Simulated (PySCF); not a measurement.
# C$_{6}$H$_{9}$FO (SMILES CC(C)=C(C)C(=O)F): what the fields show

```
atom    x (Å)    y (Å)    z (Å)
   C   1.3414   0.7914   0.9026
   C   0.5738   0.1145  -0.1860
   C   1.2959  -0.1446  -1.4628
   C  -0.7216  -0.2267   0.0230
   C  -1.4071   0.0825   1.3246
   C  -1.4680  -0.9088  -1.0166
   O  -1.1193  -1.3015  -2.0847
   F  -2.7846  -1.1209  -0.6702
   H   0.9619   1.8023   1.0563
   H   1.2271   0.2595   1.8459
   H   2.3980   0.8556   0.6601
   H   0.6964   0.1529  -2.3211
   H   1.4802  -1.2131  -1.5777
   H   2.2478   0.3793  -1.4871
   H  -1.3052   1.1394   1.5663
   H  -2.4637  -0.1592   1.2803
   H  -0.9600  -0.4907   2.1371
```

Geometry: GFN2-xTB.

Theory: PBE0/def2-SVPD, SCF density, gas phase in PySCF.

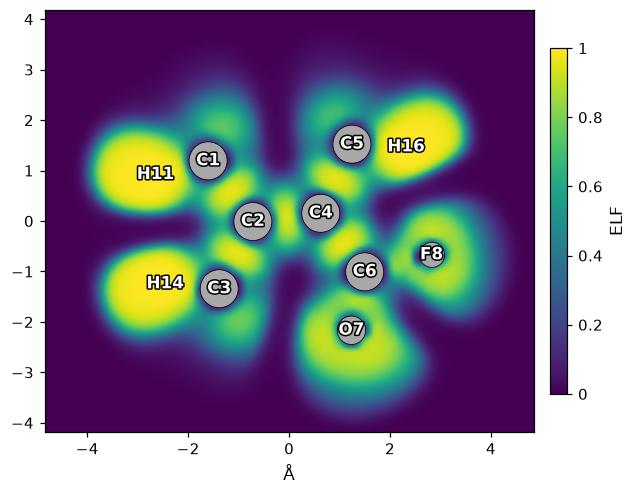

Figure 1. Electron localisation function on the plane of atoms C3, C2 and C4. Grey discs cover the atomic cores.

Q: Describe what can be read from this map.

A: The section cuts through C, O, F and H sites.
C–O (1.19 Å): the ELF peaks at about 0.85 between the atoms; a multiple bond.
C–C (1.36 Å): the ELF peaks at about 0.95 between the atoms; a covalent bond.
C–F (1.38 Å): the ELF peaks at about 0.85 between the atoms: a polar covalent bond.
C–H (1.08 Å): the ELF climbs to about 1 towards the hydrogen, as it does in any bond to H (a covalent bond by its length).
C–C (1.45 Å): the ELF peaks at about 0.95 between the atoms: a covalent bond.
The ELF also peaks beside O7 and F8, away from the bonds: lone-pair regions.

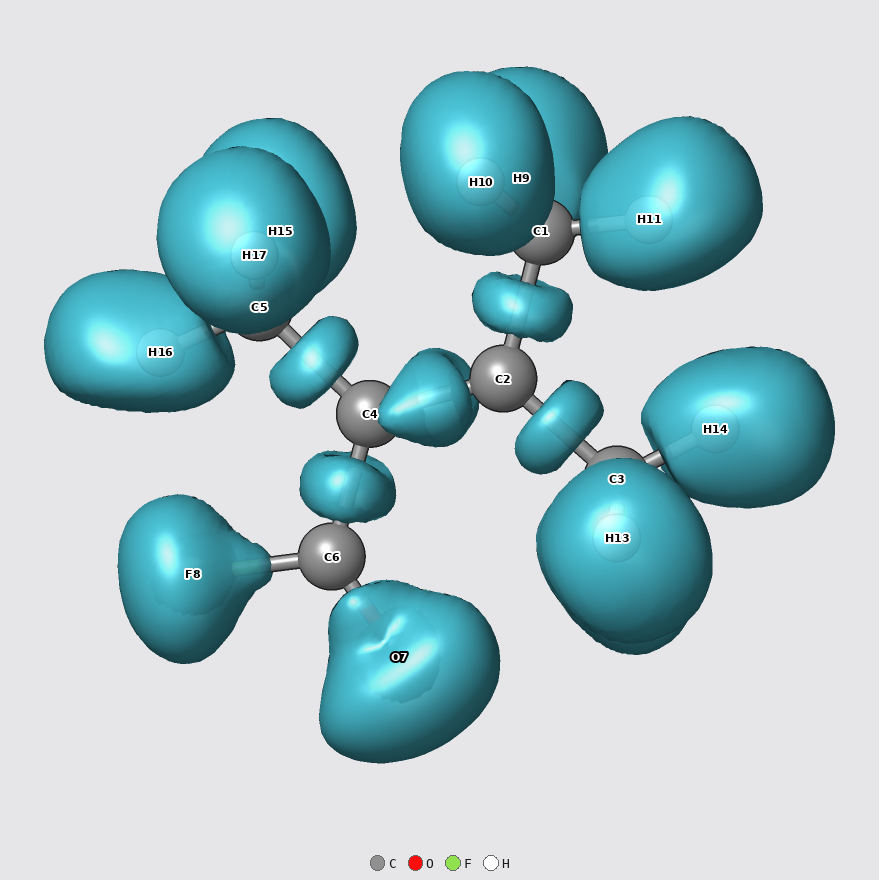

Figure 2. Isosurface of the ELF at 0.75 (cyan), seen at a tilt. Only the valence region is drawn (cores and ρ < 0.01 e/Å³ removed).

Q: Identify the bonds, lone pairs and shells in this picture.

A: The surface consists of five regions between bonded C–C atoms (shared pairs), nine regions around hydrogen nuclei, one region on F in which the atom's valence shell and bonds are merged and one region on O in which the atom's valence shell and bonds are merged.

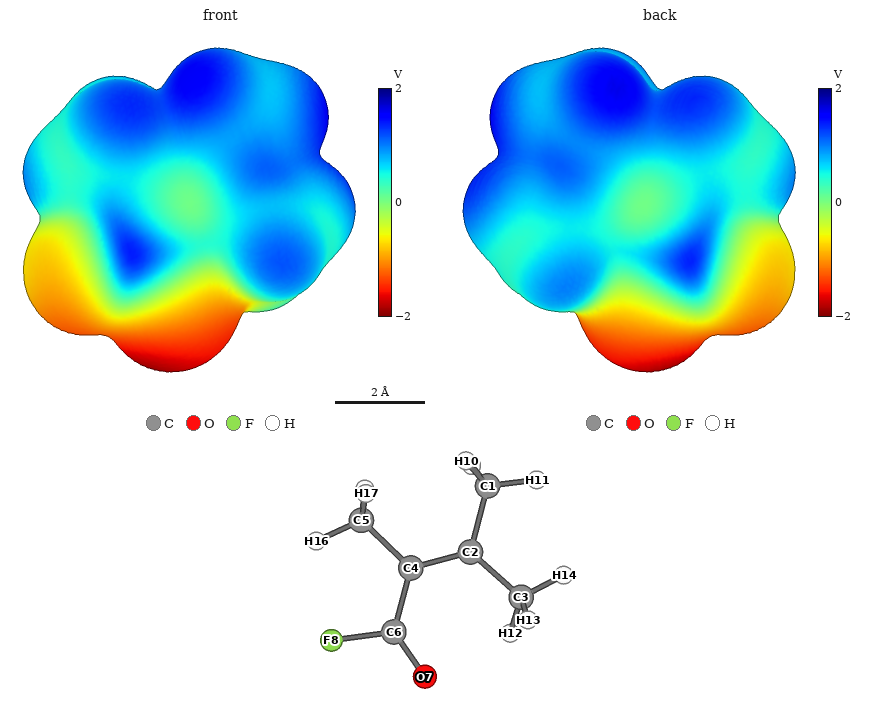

Figure 3. The molecular electrostatic potential painted on the density surface at 0.004 e/bohr³, seen from the front and from behind; red is negative and blue positive. The bare structure is drawn below in the same view.

Q: Which sites attract a positive test charge, and which a negative one?

A: A positive charge is drawn to the negative regions and a negative charge to the positive ones. The most negative region (about −1.8 V) lies over O7, the most positive (about +1.6 V) over H9, H10 and H11. O7 is a likely acceptor of a hydrogen bond.

Q: What dipole moment does the calculation give?

A: Its dipole moment is 4.25 D.

Timing: the TDDFT PBE0/def2-SVPD run behind this (17 atoms in its input) took 2.3 min (wall time) on one thread (processor not recorded).
